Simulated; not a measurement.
```sh
dft run in.yaml --threads 2 --pin off --events-out ev --progress --plain --max-ram 4352MiB
```

```yaml
crystal:
  periodic: [false, false, false]
  atoms:
    - {symbol: N, position_ang: [-1.630003, 0.434763, -1.202235]}
    - {symbol: C, position_ang: [-0.457695, 0.704323, -0.855813]}
    - {symbol: Ge, position_ang: [0.858011, -0.669961, 1.324319]}
    - {symbol: H, position_ang: [-2.231155, 0.221080, -0.406291]}
    - {symbol: H, position_ang: [0.313388, 0.940049, -1.586614]}
    - {symbol: H, position_ang: [-0.145667, 0.790532, 0.222550]}
    - {symbol: H, position_ang: [0.856338, -1.643488, 0.066726]}
    - {symbol: H, position_ang: [2.135811, 0.098755, 0.762215]}
basis:
  gaussian: {orbitals: def2-TZVPP}
hamiltonian: {xc: r2scan, dispersion: d4}
```

Work out the structure from the coordinates.

The species is CH₅GeN. Judged by distances it falls into 2 fragments: CH3N, GeH2. This geometry has C1 symmetry. Coordination: 1 N bent; 1 C trigonal planar; 1 Ge bent.

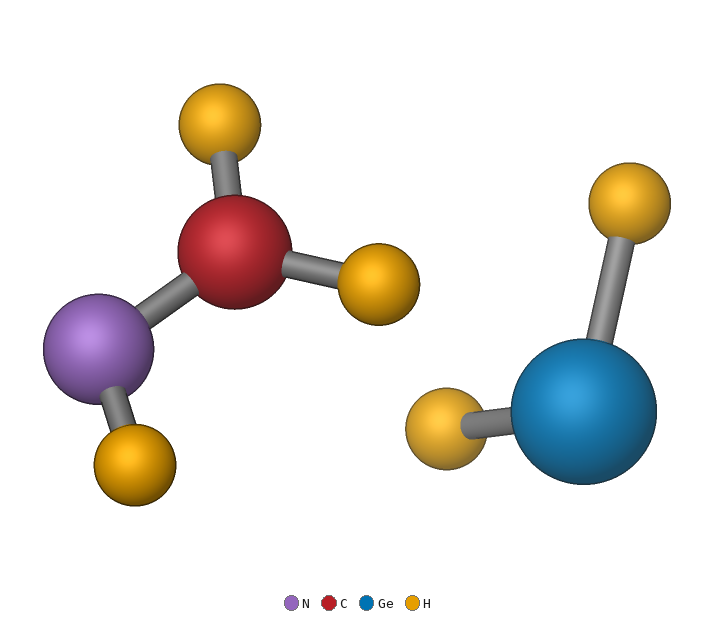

Time and hardware: the r2SCAN-D4/def2-TZVPP run behind this (8 atoms in its input) took 4.5 s on 2 threads of Arm Neoverse V1. The host was shared, and the program was a development build.
